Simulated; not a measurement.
A series of runs on MoS2 (2H monolayer).

The cell holds 3 atoms: 1 Mo and 2 S. Its edges and angles: a = 3.185 Å, b = 3.185 Å, c = 29.500 Å, α = 90.0°, β = 90.0°, γ = 120.0°. Vacuum lies along c.

```xyz
3
Lattice="3.1847 0.0000 0.0000 -1.5924 2.7581 0.0000 0.0000 0.0000 29.5000" Properties=species:S:1:pos:R:3
Mo    0.0000    1.8387   14.7500
S     1.5924    0.9194   16.3127
S     1.5924    0.9194   13.1873
```

The structure was relaxed with PBE. The runs that relaxed it are not among those shown. PAW set soft_1, made with PBE.

G0W0 on PBE, 9×9×1 mesh, default PAW files, bands and screening cutoff raised together. Program: an electronic-structure code.

```
               run  1000 / bands  G0W0 gap (eV)
1260 bands, 165 eV        0.7937          2.422
 691 bands, 110 eV         1.447          2.418
  124 bands, 33 eV         8.065          2.415
```

**Question.** Fit the values against 1000 / bands by a straight line and predict the withheld run, 328 bands, 66 eV (1000 / bands = 3.049). How good is the prediction?

Least squares: the means are x = 3.435 and y = 2.418 eV; Σ(x − x̄)(y − ȳ) = -0.02434 and Σ(x − x̄)² = 32.36, so the slope is -0.0007523.

G0W0: 2.421 −0.00075 x eV, with an r.m.s. residual of 0.002 eV. It predicts 2.419 eV; the run gave 2.409 eV, a miss of −0.010 eV, 77 % of the range of the series. The form is too simple for this series.

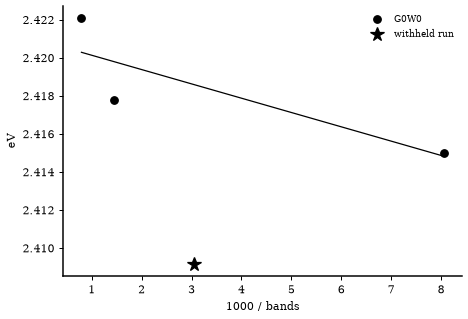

The fit and the withheld run.

The intercept estimates the gap at the basis limit on this mesh; the two highest rungs alone give 2.427 eV.

Limits: not at the basis limit; coarse mesh for a sheet; no spin-orbit coupling.

[Paths, hosts, dates, memory and timing lines, banners, echoed tables and standing remarks are left out of the program output.]

Measured cost of this study's runs, whether or not they are used above (G0W0, PBE, MoS2, 3 atoms, k-mesh 9×9×1, cutoff 420 eV, contour deformation), all on 1 × NVIDIA H100 80GB HBM3 (shared by up to 6 runs) with 3 threads of AMD EPYC 7R13 (Zen 3), shared host:

| empty bands | screening cutoff | wall time |
| --- | --- | --- |
| 678 | 110 eV | 87 s |
| 315 | 66 eV | 54 s |
| 111 | 33 eV | 23 s |
| 1247 | 165 eV | 3.5 min |

[Logs are printed without paths, hosts, clocks, repeated set-up lines and the standing remarks that a program may print on its own settings, such as how far it seeks lower states.]

[Runs of the session that timed out or met a known fault of the program may be left out.]

[Cells called generated may have been cut or substituted from an entry of the Crystallography Open Database or the Materials Project.]

[Hosts, paths, dates, database ids (printed as entryN), source tags and the programs' standing remarks are cut or masked in the printed files.]
